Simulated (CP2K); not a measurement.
## Core excitations of fulvene

Wanted: line positions and strengths at the C K edge of fulvene.

Main program and level: CP2K 2026.2; linear-response TDDFT with core-valence separation, all-electron GAPW.

**1. The structure**

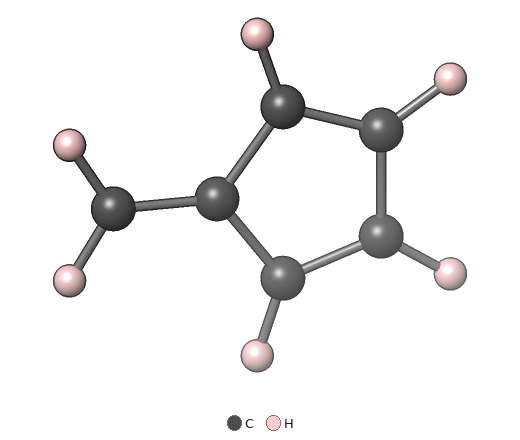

Start, viewed tilted; carbon dark grey, hydrogen pink.

Bond lengths: C1–C2 1.335 Å, C2–C3 1.447 Å, C3–C4 1.343 Å, C4–C5 1.451 Å, C2–C6 1.447 Å, C5–C6 1.343 Å, C1–H7 1.085 Å, C1–H8 1.085 Å, C3–H9 1.077 Å, C4–H10 1.079 Å, C5–H11 1.079 Å, C6–H12 1.077 Å. Angles: C1–C2–C3 125.9°, C1–C2–C6 125.9°, C3–C2–C6 108.1°, C2–C1–H7 121.3°, C2–C1–H8 121.3°, H7–C1–H8 117.3°, C2–C3–C4 106.5°, C2–C3–H9 126.2°, C4–C3–H9 127.2°, C3–C4–C5 109.4°, C3–C4–H10 126.4°, C5–C4–H10 124.2°, C4–C5–C6 109.4°, C4–C5–H11 124.2°.

**2. Geometry**

The start structure is a rough guess, built from the bonding pattern.

File run.inp:

```
&GLOBAL
  PROJECT mol
  RUN_TYPE GEO_OPT
  PRINT_LEVEL LOW
  PREFERRED_DIAG_LIBRARY SCALAPACK
&END GLOBAL
&MOTION
  &GEO_OPT
    OPTIMIZER BFGS
    MAX_ITER 60
    MAX_FORCE 6.0E-4
    MAX_DR 6.0E-3
    RMS_DR 3.0E-3
  &END GEO_OPT
&END MOTION
&FORCE_EVAL
  &DFT
    BASIS_SET_FILE_NAME BASIS_MOLOPT_UZH
    POTENTIAL_FILE_NAME POTENTIAL_UZH
    CHARGE 0
    &MGRID
      CUTOFF 320
      REL_CUTOFF 40
    &END MGRID
    &SCF
      EPS_SCF 1.0E-6
      MAX_SCF 60
    &END SCF
    &XC
      &XC_FUNCTIONAL PBE
      &END XC_FUNCTIONAL
    &END XC
  &END DFT
  &SUBSYS
    &CELL
      ABC 12 12 12
      PERIODIC XYZ
    &END CELL
    &TOPOLOGY
      &CENTER_COORDINATES
      &END CENTER_COORDINATES
    &END TOPOLOGY
    &COORD
      C     1.929300   -0.036100    0.483500
      C     0.634900   -0.011900    0.159100
      C    -0.229400   -1.165200    0.026400
      C    -1.442400   -0.697200   -0.309500
      C    -1.392400    0.750300   -0.400900
      C    -0.148600    1.172200   -0.121200
      H     2.508400    0.877800    0.562300
      H     2.444500   -0.970600    0.679000
      H     0.054800   -2.194300    0.171100
      H    -2.328500   -1.286200   -0.488100
      H    -2.236600    1.371700   -0.656000
      H     0.206300    2.189400   -0.105700
    &END COORD
    &KIND C
      BASIS_SET TZV2P-MOLOPT-PBE-GTH-q4
      POTENTIAL GTH-PBE-q4
    &END KIND
    &KIND H
      BASIS_SET TZV2P-MOLOPT-PBE-GTH-q1
      POTENTIAL GTH-PBE-q1
    &END KIND
  &END SUBSYS
&END FORCE_EVAL
```

The run is started by

```sh
> OMP_NUM_THREADS=4 cp2k.psmp -i run.inp -o run.out
```

Numbers of over 12 decimals in the logs are rounded to 6 here.

The program printed:

```text
 [... set-up and first SCF ...]
    16 DIIS/Diag.  0.58E-06    3.7     0.00000077       -37.6295036021 -1.15E-12
  *** SCF run converged in    16 steps ***
  Electronic density on regular grids:        -30.0000000001       -0.0000000001
  Core density on regular grids:               29.9999999976       -0.0000000024
  Total charge density on r-space grids:       -0.0000000025
  Total charge density g-space grids:          -0.0000000025
  Overlap energy of the core charge distribution:               5.03236e-06
[...]
Total charge density on r-space grids:       -0.0000000024
  Total charge density g-space grids:          -0.0000000024
  Overlap energy of the core charge distribution:               3.73632e-06
  Self energy of the core charge distribution:                -88.428119
  Core Hamiltonian energy:                                     27.862719
  Hartree energy:                                              35.448498
  Exchange-correlation energy:                                -12.515418
  Total energy:                                               -37.632317
 ENERGY| Total FORCE_EVAL ( QS ) energy [hartree]            -37.632317
```

Run time: 5.3 min. Hardware: 4 threads of AMD EPYC 7571, shared host; peak memory 1.1 GiB.

The optimisation converged. Bond lengths (Å): C1–C2 1.349, C2–C3 1.472, C2–C6 1.473, C3–C4 1.361, C4–C5 1.474, C5–C6 1.361, C–H 1.086 to 1.090.

**3. C K edge, PBEh(45%), aug-cc-pVDZ**

One atom of each bonding pattern is excited: C1 (bonded to C and 2 H), C2 (bonded to 3 C), C3 (bonded to 2 C and H), counted 2 times and C4 (bonded to 2 C and H), counted 2 times.

File run.inp:

```
&GLOBAL
  PROJECT mol
  RUN_TYPE ENERGY
  PRINT_LEVEL LOW
  PREFERRED_DIAG_LIBRARY SCALAPACK
&END GLOBAL
&FORCE_EVAL
  &DFT
    BASIS_SET_FILE_NAME EMSL_BASIS_SETS
    POTENTIAL_FILE_NAME POTENTIAL
    AUTO_BASIS RI_XAS MEDIUM
    CHARGE 0
    &MGRID
      CUTOFF 300
      REL_CUTOFF 50
      NGRIDS 5
    &END MGRID
    &QS
      METHOD GAPW
    &END QS
    &POISSON
      PERIODIC NONE
      PSOLVER WAVELET
    &END POISSON
    &SCF
      SCF_GUESS ATOMIC
      EPS_SCF 1.0E-07
      MAX_SCF 60
    &END SCF
    &XC
      &XC_FUNCTIONAL
        &HYB_GGA_XC_PBEH
          _BETA 0.45
        &END HYB_GGA_XC_PBEH
      &END XC_FUNCTIONAL
      &HF
        FRACTION 0.45
        &MEMORY
          MAX_MEMORY 6000
        &END MEMORY
      &END HF
    &END XC
    &XAS_TDP
      &DONOR_STATES
        DEFINE_EXCITED BY_INDEX
        ATOM_LIST 1 2 3 4
        STATE_TYPES 1s 1s 1s 1s
        N_SEARCH 6
        LOCALIZE
      &END DONOR_STATES
      TAMM_DANCOFF T
      N_EXCITED 30
      GRID C 150 200
      &KERNEL
        RI_REGION 3
        &XC_FUNCTIONAL
          &HYB_GGA_XC_PBEH
            _BETA 0.45
          &END HYB_GGA_XC_PBEH
        &END XC_FUNCTIONAL
        &EXACT_EXCHANGE
          FRACTION 0.45
        &END EXACT_EXCHANGE
      &END KERNEL
    &END XAS_TDP
    &LOCALIZE
    &END LOCALIZE
  &END DFT
  &SUBSYS
    &CELL
      ABC 13 13 13
      PERIODIC NONE
    &END CELL
    &TOPOLOGY
      &CENTER_COORDINATES
      &END CENTER_COORDINATES
    &END TOPOLOGY
    &COORD
      C     1.964030   -0.037561    0.491749
      C     0.655208   -0.012713    0.163951
      C    -0.239834   -1.173286    0.024104
      C    -1.472386   -0.707707   -0.315529
      C    -1.421098    0.762807   -0.408422
      C    -0.157581    1.180749   -0.124882
      H     2.544277    0.882236    0.571048
      H     2.480007   -0.977619    0.688856
      H     0.062402   -2.205937    0.173986
      H    -2.362620   -1.306908   -0.494771
      H    -2.268311    1.395191   -0.665530
      H     0.215904    2.200748   -0.104559
    &END COORD
    &KIND C
      BASIS_SET aug-cc-pVDZ
      POTENTIAL ALL
    &END KIND
    &KIND H
      BASIS_SET aug-cc-pVDZ
      POTENTIAL ALL
    &END KIND
  &END SUBSYS
&END FORCE_EVAL
```

The program printed:

```text
[banner, memory and clock lines left out]
 [... set-up lines ...]
 [... banner ...]
 TOTAL NUMBERS AND MAXIMUM NUMBERS
  Total number of            - Atomic kinds:                                   2
                             - Atoms:                                         12
                             - Shell sets:                                    78
                             - Shells:                                        84
                             - Primitive Cartesian functions:                144
                             - Cartesian basis functions:                    204
                             - Spherical basis functions:                    192
  Maximum angular momentum of the orbital basis functions:                     2
 SCF PARAMETERS         Density guess:                                    ATOMIC
                        max_scf:                                              60
                        max_scf_history:                                       0
                        max_diis:                                              4
                        eps_scf:                                        1.00E-07
                        eps_scf_history:                                0.00E+00
                        eps_diis:                                       1.00E-01
                        eps_eigval:                                     1.00E-05
                        level_shift [a.u.]:                             0.000000
                        Mixing method:                           DIRECT_P_MIXING
                        No outer SCF
 Extrapolation method: initial_guess
 Number of electrons:                                                         42
 Number of occupied orbitals:                                                 21
 Number of molecular orbitals:                                                21
 Number of orbital functions:                                                192
 Number of independent orbital functions:                                    192
 SCF WAVEFUNCTION OPTIMIZATION
  Step     Update method      Time    Convergence         Total energy    Change
     1 P_Mix/Diag. 0.40E+00   35.9     1.86946172      -233.7778907572 -2.34E+02
     2 P_Mix/Diag. 0.40E+00   10.1     1.13178077      -232.8204524413  9.57E-01
     3 P_Mix/Diag. 0.40E+00    8.3     0.68431261      -232.3885340741  4.32E-01
     4 P_Mix/Diag. 0.40E+00    9.8     0.41169668      -232.1842272949  2.04E-01
     5 P_Mix/Diag. 0.40E+00    9.8     0.24695987      -232.0820570530  1.02E-01
     6 P_Mix/Diag. 0.40E+00    9.4     0.14774380      -232.0283246234  5.37E-02
     7 P_Mix/Diag. 0.40E+00    8.7     0.08820021      -231.9988994374  2.94E-02
     8 DIIS/Diag.  0.17E-02    8.2     0.07011067      -231.9822955679  1.66E-02
     9 DIIS/Diag.  0.13E-03    8.2     0.00024884      -231.9589844568  2.33E-02
    10 DIIS/Diag.  0.72E-04    7.4     0.00058724      -231.9589845382 -8.14E-08
    11 DIIS/Diag.  0.81E-04    7.7     0.00024903      -231.9589845621 -2.39E-08
    12 DIIS/Diag.  0.15E-04    8.3     0.00004448      -231.9589845765 -1.45E-08
    13 DIIS/Diag.  0.64E-05    8.5     0.00000616      -231.9589845768 -2.80E-10
    14 DIIS/Diag.  0.14E-05    9.2     0.00000140      -231.9589845769 -4.60E-11
    15 DIIS/Diag.  0.89E-06    9.0     0.00000090      -231.9589845769 -3.27E-12
    16 DIIS/Diag.  0.15E-06    8.8     0.00000033      -231.9589845769 -1.17E-12
    17 DIIS/Diag.  0.15E-06    8.9     0.00000013      -231.9589845769 -1.42E-13
    18 DIIS/Diag.  0.28E-07    9.1     0.00000002      -231.9589845769  8.53E-14
  *** SCF run converged in    18 steps ***
  Electronic density on regular grids:        -30.8087460228       11.1912539772
  Core density on regular grids:               42.0000000000       -0.0000000000
  Hard and soft densities (Lebedev):         -251.1609407434     -239.9696864062
  Total Rho_soft + Rho1_hard - Rho1_soft      -42.0000003600
  Total charge density (r-space):              -0.0000003600
  Total Rho_soft + Rho0_soft (g-space):        -0.0000004231
  Overlap energy of the core charge distribution:               1.47052e-05
  Self energy of the core charge distribution:               -183.139323
  Core Hamiltonian energy:                                    -41.276794
  Hartree energy:                                              74.994837
  Exchange-correlation energy:                                 -7.697264
  Hartree-Fock Exchange energy:                               -14.923142
  GAPW| Exc from hard and soft atomic rho1:                   -11.843974
  GAPW| local Eh = 1 center integrals:                        -48.073339
  Total energy:                                              -231.958985
  !===========================================================================!
  !                              XAS TDP                                      !
  !    Starting TDDFPT driven X-rays absorption spectroscopy calculations     !
  !===========================================================================!
  # Create and initialize the XAS_TDP environment
 LOCALIZE| The spread relative to a set of orbitals is computed
 LOCALIZE| Orbitals to be localized: Those with index between          1 and        6
 LOCALIZE| Spread defined by the Berry phase operator
 LOCALIZE| Optimal unitary transformation generated by Jacobi algorithm
  XAS_TDP| Reference calculation: Restricted Closed-Shell Kohn-Sham
  XAS_TDP| Tamm-Dancoff Approximation (TDA): On
  XAS_TDP| Transition Dipole Representation: VELOCITY
  XAS_TDP| EPS_PGF_XAS: 1.0E-05 (= EPS_PGF_ORB)
  XAS_TDP| EPS_FILTER: 1.0E-10
  XAS_TDP| Radial Grid(s) Info: Kind,  na,  nr
                                   C, 150, 200
  XAS_TDP| RI Region's Radius:  3.00 Ang
  XAS_TDP| XC Kernel Functional(s) used for the kernel:
 [... set-up lines ...]
  XAS_TDP| Exact Exchange Kernel: Yes
  EXACT_EXCHANGE| Scale: 0.450
  EXACT_EXCHANGE| Potential : Coulomb
  EXACT_EXCHANGE| EPS_SCREENING: 1.0E-08
  XAS_TDP| Overlap matrix occupation:  1.00
  # Localizing core orbitals for better identification
    Spread Functional     sum_in -w_i ln(|z_in|^2)    sum_in w_i(1-|z_in|^2)
                          sum_in w_i(1-|z_in|^2)/n
    Initial Spread (Berry) :                 8.3974826189        7.9413179375
                                             1.3235529896
    Localization by iterative Jacobi rotation
    Localization  for spin   1 converged in      3 iterations
    Spread Functional     sum_in -w_i ln(|z_in|^2)    sum_in w_i(1-|z_in|^2)
                          sum_in w_i(1-|z_in|^2)/n
    Total Spread (Berry) :                   0.5906176140        0.5899842185
                                             0.0983307031
  # Diagonalize localized MOs wrt the KS matrix in the subspace of each excited
    atom for better donor state identification.
  # Assign the relevant subset of the    6  lowest energy MOs to excited atoms
                    Associated    Associated        Distance to   MO spread (Ang^2)
  Spin  MO index    atom index     atom kind    MO center (Ang)   -w_i ln(|z_ij|^2)
     1         1             1             C          3.316E-06           2.756E-02
     1         2             2             C          7.234E-06           2.757E-02
     1         3             4             C          5.971E-06           2.756E-02
     1         6             3             C          1.572E-05           2.757E-02
  # Integrating the xc kernel on the atomic grids ...
      Excited atom, natoms in RI_REGION:
                 1                    8
                 2                   10
                 3                    9
                 4                    8
  # Computing the RI 3-center Coulomb integrals ...
  # Computing the RI 3-center Exchange integrals for batch    1(/   2) of 2 atoms of kind: C
  # Start of calculations for donor state of type 1s for atom   2 of kind C
    The following localized MO(s) have been associated with the donor state(s)
    based on the overlap with the components of a minimal STO basis:
                                             Spin   MO index     overlap(sum)
                                                1          2          0.98444
    The next best overlap for spin 1 is 0.00000 for MO with index    1
    Mulliken population analysis retricted to the associated MO(s) yields:
                                                  Spin  MO index     charge
                                                     1         2      0.983
    Calculations done:
    First singlet XAS excitation energy (eV):                280.691303
  # Start of calculations for donor state of type 1s for atom   3 of kind C
    The following localized MO(s) have been associated with the donor state(s)
    based on the overlap with the components of a minimal STO basis:
                                             Spin   MO index     overlap(sum)
                                                1          6          0.97254
    The next best overlap for spin 1 is 0.00000 for MO with index    1
    Mulliken population analysis retricted to the associated MO(s) yields:
                                                  Spin  MO index     charge
                                                     1         6      0.970
    Calculations done:
    First singlet XAS excitation energy (eV):                280.320812
  # Computing the RI 3-center Exchange integrals for batch    2(/   2) of 2 atoms of kind: C
  # Start of calculations for donor state of type 1s for atom   1 of kind C
    The following localized MO(s) have been associated with the donor state(s)
    based on the overlap with the components of a minimal STO basis:
                                             Spin   MO index     overlap(sum)
                                                1          1          0.98620
    The next best overlap for spin 1 is 0.00000 for MO with index    1
    Mulliken population analysis retricted to the associated MO(s) yields:
                                                  Spin  MO index     charge
                                                     1         1      0.985
    Calculations done:
    First singlet XAS excitation energy (eV):                280.012177
  # Start of calculations for donor state of type 1s for atom   4 of kind C
    The following localized MO(s) have been associated with the donor state(s)
    based on the overlap with the components of a minimal STO basis:
                                             Spin   MO index     overlap(sum)
                                                1          3          0.98044
    The next best overlap for spin 1 is 0.00000 for MO with index    1
    Mulliken population analysis retricted to the associated MO(s) yields:
                                                  Spin  MO index     charge
                                                     1         3      0.979
    Calculations done:
    First singlet XAS excitation energy (eV):                280.601953
  !===========================================================================!
  !     End of TDDFPT driven X-rays absorption spectroscopy calculations      !
  !===========================================================================!
 ENERGY| Total FORCE_EVAL ( QS ) energy [hartree]           -231.958985
```

Wall time 4.5 min (4 threads); peak memory 2.2 GiB; 11 min of CPU time.

192 basis functions. The leading line of an atom is its first one with 35 % of the strongest within 2.5 eV of its lowest line over the strength cut. The first lines with a strength over 0.0015, states within 0.01 eV together:

| atom | energy (eV) | states | strength, one atom |
| --- | --- | --- | --- |
| C1 (bonded to C and 2 H) | 280.01 | 1 | 0.0515 |
|  | 284.58 | 1 | 0.0064 |
|  | 285.13 | 1 | 0.0213 |
|  | 286.24 | 1 | 0.0037 |
|  | 286.68 | 1 | 0.0046 |
|  | 286.94 | 1 | 0.0017 |
|  | 286.96 | 1 | 0.0042 |
| C2 (bonded to 3 C) | 280.69 | 1 | 0.0292 |
|  | 284.28 | 1 | 0.0349 |
|  | 286.15 | 1 | 0.0037 |
|  | 286.23 | 1 | 0.0019 |
|  | 286.72 | 1 | 0.0025 |
|  | 286.85 | 1 | 0.0058 |
|  | 287.61 | 1 | 0.0015 |
| C3 (bonded to 2 C and H), 2 alike | 280.32 | 1 | 0.0343 |
|  | 284.15 | 1 | 0.0094 |
|  | 284.31 | 1 | 0.0167 |
|  | 285.03 | 1 | 0.0034 |
|  | 285.59 | 2 | 0.0022 |
|  | 285.94 | 1 | 0.0058 |
|  | 286.54 | 1 | 0.0042 |
| C4 (bonded to 2 C and H), 2 alike | 280.60 | 1 | 0.0372 |
|  | 284.14 | 1 | 0.0211 |
|  | 284.32 | 1 | 0.0099 |
|  | 285.99 | 1 | 0.0039 |
|  | 286.87 | 1 | 0.0026 |
|  | 287.08 | 1 | 0.0031 |
|  | 287.40 | 1 | 0.0097 |

On this uncorrected scale the thresholds (GW2X ionisation energy less its shift, from the run below) lie at C1 286.5, C2 286.4, C3 285.8 and C4 286.0 eV; lines above them are discretised continuum.

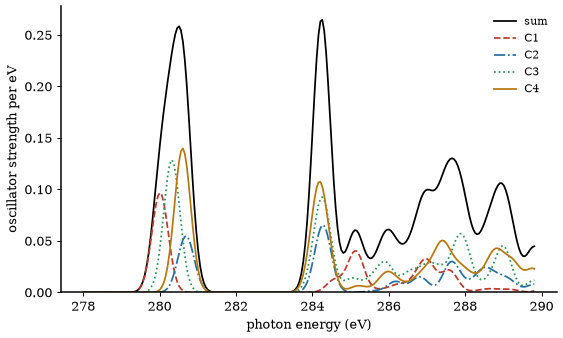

The C K spectrum of all atoms, Gaussian full width 0.5 eV.

(Continued in part 2 of 3.)

[Banner, clock and machine lines of the logs are left out without a mark of their own.]

[Logs are printed without paths, hosts, clocks, repeated set-up lines and the standing remarks that a program may print on its own settings, such as how far it seeks lower states.]

[Hosts, paths, dates, database ids (printed as entryN), source tags and the programs' standing remarks are cut or masked in the printed files.]
